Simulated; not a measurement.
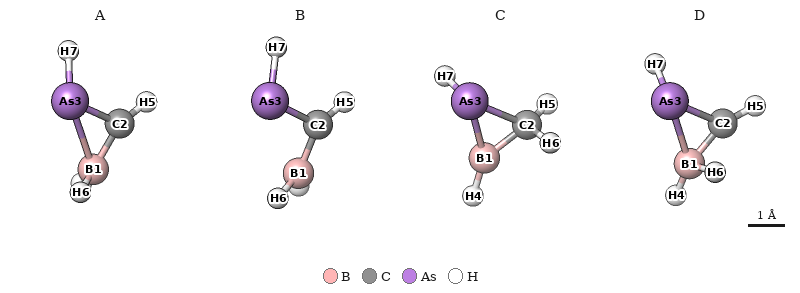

4 geometries from a converged minimum-energy path of CH₄AsB, shuffled. A ball-and-stick model, seen at a tilt.

Computed with an electronic-structure code, UKS PBE-D4/def2-SVP. Set-up: 7 movable images; climbing image; force threshold 0.05 eV/Å; iteration limit 60; starting path through a guess of the saddle point.

Question: One of them is the converged climbing image. Which?

Answer: D. In order along the path, whose images run from 0 to 8: C (image 1, +11.7 kJ/mol), D (image 3, +152.8 kJ/mol), A (image 5, +47.8 kJ/mol), B (image 6, +30.6 kJ/mol). Breaking: B1–As3 (2.01 → 2.19 at the top → 2.84 Å), C2–H6 (1.11 → 1.69 at the top → 2.38 Å). Forming: B1–H6 (2.27 → 1.30 at the top → 1.22 Å).

Of two timed runs behind this, the shorter took 30 s of wall time and the longer 1.7 min, on 2 threads of Intel Xeon at 2.6 GHz (Ice Lake). The hosts were shared, and the program was a development build.
